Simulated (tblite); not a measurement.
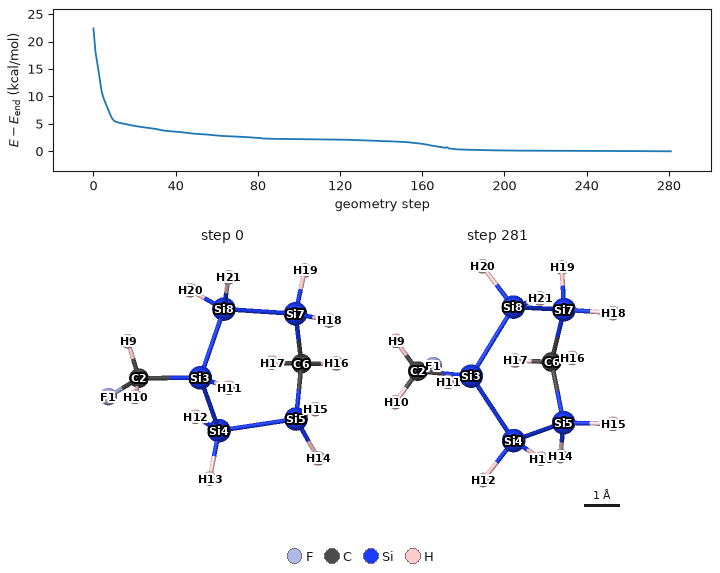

First and last geometry of a relaxation of C$_{2}$H$_{13}$FSi$_{5}$, with the history of the run. A ball-and-stick model, seen at a tilt.

These are results of GFN2-xTB geometry optimisation, gas phase in tblite 0.8.0, not measurements. 

What do the curves and the structures tell?

It converged. The largest move after the best rigid fit is that of H12, 2.75 Å. Largest moves by element: H 2.75 Å, F 2.40 Å, C 1.32 Å, Si 1.31 Å. Among the contacts that change: C2–Si3 1.827 → 1.931 Å, Si3–Si4 2.240 → 2.339 Å, Si7–Si8 2.243 → 2.325 Å, Si4–Si5 2.258 → 2.325 Å. Bond angles that change, for instance: H12–Si4–H13 114.5° → 103.1°, Si5–C6–Si7 107.8° → 118.0°, H16–C6–H17 115.4° → 105.6°. Among other motions, torsion angles change about Si3–Si8 by about 85°, Si4–Si5 by about 70°, C2–Si3 by about 40°. After 281 geometry steps the energy has fallen by 22.4 kcal/mol. The run took 6.8 s on 1 thread of Arm Neoverse N1, on a shared host.
